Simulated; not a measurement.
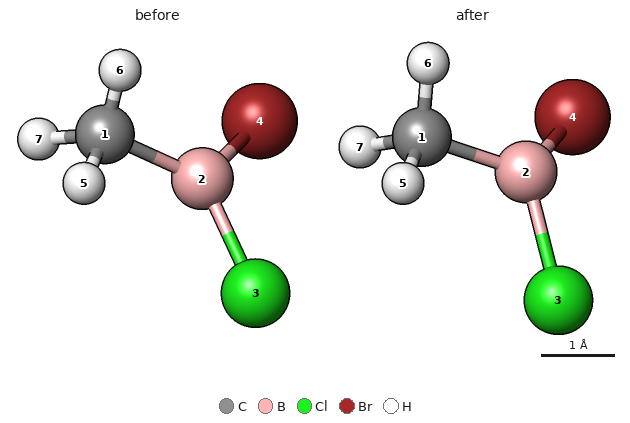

The structure of CH$_{3}$BBrCl (charge −1, multiplicity 2) before (left) and after (right) a relaxation, at one scale.

Style: ball-and-stick. Shown from a free direction.

These are results of an electronic-structure code, UKS B97M-V/def2-TZVP, not measurements.

Input file:
```yaml
crystal:
  periodic: [false, false, false]
  atoms:
    - {symbol: C, position_ang: [0.076302, 0.802411, 0.006278]}
    - {symbol: B, position_ang: [0.134428, -0.826310, 0.018010]}
    - {symbol: Cl, position_ang: [1.065283, -1.829651, 1.191186]}
    - {symbol: Br, position_ang: [-1.036242, -1.862164, -1.062518]}
    - {symbol: H, position_ang: [0.732621, 1.119117, 0.760997]}
    - {symbol: H, position_ang: [0.248358, 1.064784, -0.887773]}
    - {symbol: H, position_ang: [-0.913269, 1.225515, 0.419221]}
basis:
  gaussian: {orbitals: def2-TZVP, final_grid: {core_spheres: 20, valence_spheres: 16, degree: 47}}
total_charge: -1
magnetization: {spin_polarized: true, initial_magnetization: 1}
hamiltonian: {xc: {name: B97M-V}}
relax: {f_tol: 0.0001, max_steps: 2}
```

Run as
```bash
dft run in.yaml --threads 2 --pin off --events-out ev --progress --plain --max-ram 32768MiB --backend cpu
```

> Describe what moved and what it gained.

The relaxation stopped without meeting its thresholds, so the last structure isn't shown to be converged. The input was poor on purpose: steps. Over 1 geometry step the energy falls by 21.0 kcal/mol. The largest force component goes from 6.9 to 1.6 eV/Å. Cl3 moves most after the best rigid fit: 0.20 Å. Largest moves by element: Cl 0.20 Å, B 0.19 Å, H 0.15 Å, Br 0.09 Å, C 0.05 Å. Near-neighbour distances that change, for instance: C1–H6 0.948 → 1.057 Å, B2–Br4 1.900 → 1.970 Å, B2–Cl3 1.803 → 1.858 Å, C1–H5 1.049 → 1.081 Å. Bond angles that change, for instance: C1–B2–Cl3 125.4° → 117.1°, H5–C1–H6 118.8° → 114.4°, H5–C1–H7 99.7° → 103.5°. The run took about 50 core-seconds on a shared host.

Limits of the set-up: the basis has no diffuse functions, which an anion needs.
